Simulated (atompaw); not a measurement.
**Pseudopotential generation for rhodium: PAW (atompaw), PBEsol**

Task: generate the file, and judge it by its logarithmic derivatives, its ghosts and its cutoff.

Program: atompaw 4.2.0.5. Reference atom: PBEsol, scalar-relativistic, spherical and spin-unpolarised. All values are calculated.

**1. Settings**

Typed settings, in words:

- element: rhodium (Rh, Z = 45)
- type: PAW
- frozen core: [Ar] 3d10 4s2
- valence charge: 15
- reference configuration: 4p6 4d8 5s1 5p0
- partial waves: 5s (bound): rc 3.00 bohr; 5s channel at 0.05 Ry: rc 3.00 bohr; 4p (bound): rc 1.25 bohr; 5p (bound, empty): rc 1.70 bohr; 4d (bound): rc 1.35 bohr; 4d channel at 0.95 Ry: rc 3.00 bohr
- local potential: bessel scheme, radius 2.20 bohr
- core correction: smooth core density matched at 2.70 bohr
- augmentation charge: besselshape compensation charge, radius 2.45 bohr; PAW radius 3.00 bohr; waves and projectors: custom rrkj gramschmidtortho

An earlier all-electron run gives the scale for the radii.

All-electron outer shells of the reference configuration (PBEsol, scalar-relativistic, ld1.x):

| shell | level (eV) | outermost node (bohr) | outermost maximum (bohr) |
| --- | --- | --- | --- |
| 3d | -300.62 | – | 0.29 |
| 4s | -82.43 | 0.47 | 0.88 |
| 4p | -50.38 | 0.47 | 0.94 |
| 4d | -5.95 | 0.46 | 1.15 |
| 5s | -4.33 | 1.19 | 2.63 |
| 5p | -0.80 | 1.35 | 3.83 |

**2. Generating the potential**

Rh.input reads:

```
Rh 45
GGA-PBESOL scalarrelativistic loggrid 1500 logderivrange -6 5 276
5 5 4 0 0 0
5 0 1
5 1 0
4 2 8
0 0 0
c
c
c
c
v
c
c
v
v
c
v
2
3.00 2.45 2.20 2.70
y
0.05
n
n
y
0.95
n
custom rrkj gramschmidtortho besselshape
bessel
3.00
3.00
1.25
1.70
1.35
3.00
PWSCFOUT
UPFDX 0.0125d0 UPFXMIN -7.d0 UPFZMESH 45.d0
END
```

The run is started by

```
$ atompaw < Rh.input > Rh.log
```

Output in the file Rh (summary file):

```text
 Completed calculations for Rh (AE)

 Exchange-correlation type: GGA, Perdew-Burke-Ernzerhof modified (PBEsol)

 Radial integration grid is logarithmic 
 r0 =   1.9184428E-04 h =   8.6329924E-03   n =      1500 rmax =   8.0000000E+01

 Scalar relativistic calculation

 AEatom converged in  32 iterations
   nz     =  45.00
   delta  =       1.685178275161E-16

 All Electron Orbital energies:         
  n  l      occupancy      energy
  1  0      2.0000000E+00 -1.6923410E+03
  2  0      2.0000000E+00 -2.4536423E+02
  3  0      2.0000000E+00 -4.3826320E+01
  4  0      2.0000000E+00 -6.0585622E+00
  5  0      1.0000000E+00 -3.1794006E-01
  2  1      6.0000000E+00 -2.1993732E+02
  3  1      6.0000000E+00 -3.5468768E+01
  4  1      6.0000000E+00 -3.7028328E+00
  5  1      0.0000000E+00 -5.8507772E-02
  3  2      1.0000000E+01 -2.2095020E+01
  4  2      8.0000000E+00 -4.3755728E-01

 Total energy
   Total                    :    -9563.45413283985908

 ---
 Completed calculations for Rh (SC)

 Exchange-correlation type: GGA, Perdew-Burke-Ernzerhof modified (PBEsol)

 Radial integration grid is logarithmic 
 r0 =   1.9184428E-04 h =   8.6329924E-03   n =      1500 rmax =   8.0000000E+01

 Scalar relativistic calculation

 SCatom converged in   1 iterations
   nz     =  45.00
   delta  =       4.899064156735E-17

 Valence Electron Orbital energies:         
  n  l      occupancy      energy
   5  0      1.0000000E+00 -3.1794006E-01
   4  1      6.0000000E+00 -3.7028328E+00
   5  1      0.0000000E+00 -5.8507772E-02
   4  2      8.0000000E+00 -4.3755729E-01

 Total energy
   Total                    :    -9563.45413284166898
   Valence                  :     -409.92534125626753

 PAW parameters: 
       lmax =            2
         rc =    3.0084594987461006     
        irc =         1120
   rc_shape =    2.4666361050960783     
    rc_vloc =    2.2047567448659673     
    rc_core =    2.7123767607410136     
   Vloc: truncated form - Vps(r)=A.sin(qr)/r for r<rc
   Projector type: RRKJ pseudization + Gram-Schmidt ortho.
   Bessel compensation charge shape zeroed at   2.4666E+00

 Number of basis functions     6
 No.   n  nodes  l      Energy         Cp coeff         Occ
  1    5    4    0   -0.3179401E+00  0.1000000E+01  0.1000000E+01
  2  999    5    0    0.5000000E-01  0.4124693E-02  0.0000000E+00
  3    4    2    1   -0.3702833E+01  0.1000000E+01  0.6000000E+01
  4    5    3    1   -0.5850777E-01  0.2397272E+00  0.0000000E+00
  5    4    1    2   -0.4375573E+00  0.1000000E+01  0.8000000E+01
  6  999    2    2    0.9500000E+00  0.1016631E+01  0.0000000E+00

 Eigenvalues of overlap operator (in the basis of projectors):
    1        1.51426464E-01
    2        2.06105046E-01
    3        5.19392131E-01
    4        9.61281886E-01
    5        1.40279693E+01
    6        2.36949378E+02

 Orbital leakage outside PAW augmentation regions
   orb  is_core?  %out_of_sphere
   1 0    T           0.00
   2 0    T          -0.00
   3 0    T          -0.00
   4 0    T           0.01
   5 0    F          52.17
   2 1    T          -0.00
   3 1    T           0.00
   4 1    F           0.07
   5 1    F          84.80
   3 2    T           0.00
   4 2    F           5.78

 Summary of PAW energies
   Total valence energy     :   -409.92534174366608
   Smooth energy            :     85.66445177131342
   One center               :   -495.58979351497948
   Smooth kinetic           :     82.99720677418577
   Vloc energy              :     20.49008804309122
   Smooth exch-corr         :    -20.97134438175629
   One-center xc            :   -251.18601176207432

  Detected negative values for pseudo core + nhat
    which may cause trouble 
  Please try reducing rc_core and or adjusting compensation charge shape
```

Run time: 3.1 s. Hardware: 1 thread, shared host.

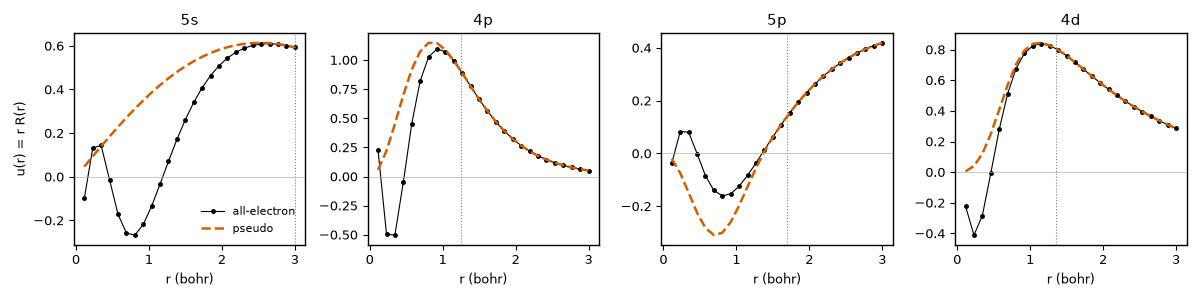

Bound waves of the atom and their pseudo partners (5s, 4p, 5p, 4d), with the matching radii dotted. The curves join 26 sampled radii, too few to resolve the innermost nodes.

**3. Does it scatter like the atom?**

Taken from the files of the generation run. The phase is arctan(r·u′/u) with u = r·R, unwrapped, with energies in Ry. A pole is an energy at which the radial function vanishes at the test radius. The pseudo phase is shifted by a multiple of π to meet the all-electron one at the reference energy. Levels narrower than the energy grid can be missing from the poles. The last column is the largest difference on the grid between −1 and +1 Ry.

```tsv
channel	radius (bohr)	reference (Ry)	poles AE	poles PS	window around the reference with phases within 0.05 rad (Ry)	largest difference near zero (rad)
s	3.01	-0.32	1.01	1.01, 3.48	below 2.5	0.000
p	3.01	-0.06	-3.70, 1.98	-3.70, 1.99	below 4.3	0.001
d	3.01	-0.44	-0.28, 3.85	-0.29, 3.28	below 1.6	0.005
```

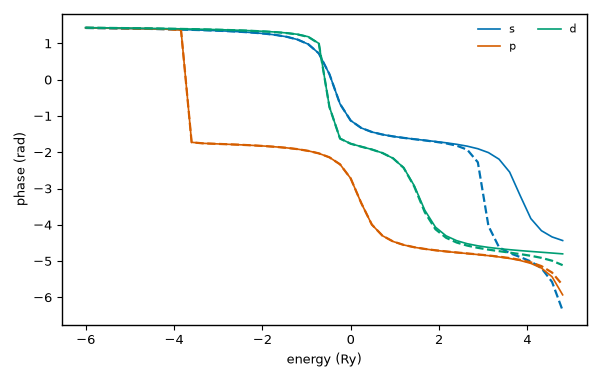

Phases by channel: all-electron solid, pseudo dashed.

**4. Cutoff and ghost test in a Bessel basis**

A separate test, outside the generator: the pseudo-atom's Hamiltonian at the reference potential is diagonalised in spherical Bessel functions j_l(qr) that vanish at 20 bohr, with q² up to the cutoff.

All-electron valence levels (Ry): 5s -0.3179, 4p -3.7028, 5p -0.0585, 4d -0.4376. The lowest levels of each channel (Ry) by cutoff; the last column sums, over occupied levels, occupation times the distance from the level at 400 Ry. A positive value at high cutoff is not a bound level.

| cutoff (Ry) | s #1 | p #1 | p #2 | d #1 | f #1 | Σ f·Δε (mRy) |
| --- | --- | --- | --- | --- | --- | --- |
| 8 | -0.3179 | -2.9048 | -0.0202 | 0.0609 | 0.1099 | 8775.6 |
| 18 | -0.3180 | -3.5302 | -0.0358 | 0.0595 | 0.1099 | 5012.2 |
| 35 | -0.3180 | -3.6822 | -0.0556 | -0.3813 | 0.1099 | 573.9 |
| 55 | -0.3180 | -3.7022 | -0.0583 | -0.4367 | 0.1099 | 10.4 |
| 60 | -0.3180 | -3.7023 | -0.0583 | -0.4371 | 0.1099 | 6.9 |
| 90 | -0.3180 | -3.7026 | -0.0584 | -0.4375 | 0.1099 | 2.2 |
| 110 | -0.3180 | -3.7027 | -0.0584 | -0.4376 | 0.1099 | 0.9 |
| 140 | -0.3180 | -3.7027 | -0.0584 | -0.4376 | 0.1099 | 0.5 |
| 400 | -0.3180 | -3.7027 | -0.0584 | -0.4376 | 0.1099 | 0.0 |

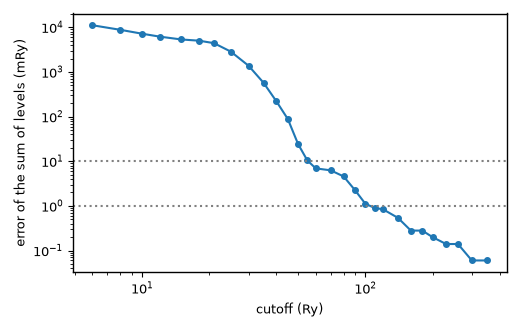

Occupation-weighted error of the valence levels against the cutoff; the dotted lines mark 10 and 1 mRy.

The sum stays within 10 mRy from 60 Ry and within 1 mRy from 110 Ry. The sum leaves out empty levels, which can need more. Ghost test: no level below the all-electron spectrum of its channel (s, p, d, f tested).

**5. Summary of results**

| quantity | value |
| --- | --- |
| cutoffs for 10 and 1 mRy, occupied levels | 60 Ry and 110 Ry |
| bound ghosts | none found |
| largest phase difference near zero energy, channels read | 0.005 rad |
| lowest eigenvalue of the overlap (Bessel basis) | 0.121 (p) |
| share of valence orbitals outside the PAW sphere | 5s 52 %, 4p 0 %, 5p 85 %, 4d 6 % |
| UPF file | not written |

In words: The potential is of middling hardness: the looser tolerance needs 60 Ry. It is free of bound ghosts as far as tested. Near zero energy the phases of the channels with partial waves agree within 0.005 rad. The pseudo core plus compensation charge is negative at some radii, so no UPF file was written.
